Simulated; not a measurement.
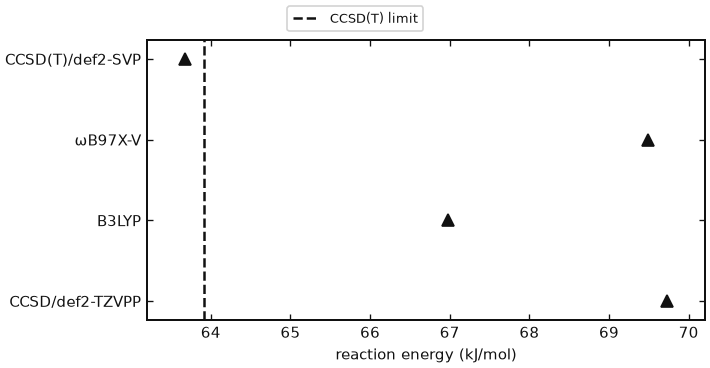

Electronic reaction energy of SiH₃SeOF (O[SiH](F)[SeH]) + CH₃ClZn (Cl[CH2][ZnH]) → SiH₃SeF (F[SiH2][SeH]) + CH₃ClOZn ([OH][Zn][CH2]Cl) (SMILES in brackets) at several levels (functionals in def2-TZVPP unless a basis is named), isolated molecules at PBE0-D4 triple-zeta geometries, minima by their frequencies, no zero-point or thermal terms. The line is frozen-core CCSD(T) at the basis limit (MP2 extrapolated from triple and quadruple zeta, plus CCSD(T) less MP2 in a smaller set). Choice of cores on heavy atoms: Zn/Cu 3s3p. No dispersion term is added to B3LYP. The distance of CCSD(T)/def2-SVP and CCSD/def2-TZVPP to the limit includes basis error. The limit lies 4.7 kJ/mol from CCSD(T)/def2-TZVPP, so the line itself is uncertain by a part of that.

What range do the values span, the line included?

Answer. From 63.7 kJ/mol (CCSD(T)/def2-SVP) to 69.7 kJ/mol (CCSD/def2-TZVPP).

Give the values.

Answer.
```
           level  kJ/mol  less CCSD(T) limit
CCSD(T)/def2-SVP    63.7                −0.2
         ωB97X-V    69.5                 5.6
           B3LYP    67.0                 3.1
 CCSD/def2-TZVPP    69.7                 5.8
   CCSD(T) limit    63.9                 0.0
```

Note: no scalar relativity up to krypton; outer-core shells are correlated without core-valence functions, which makes the correlated values less sure; one conformer of each flexible molecule.
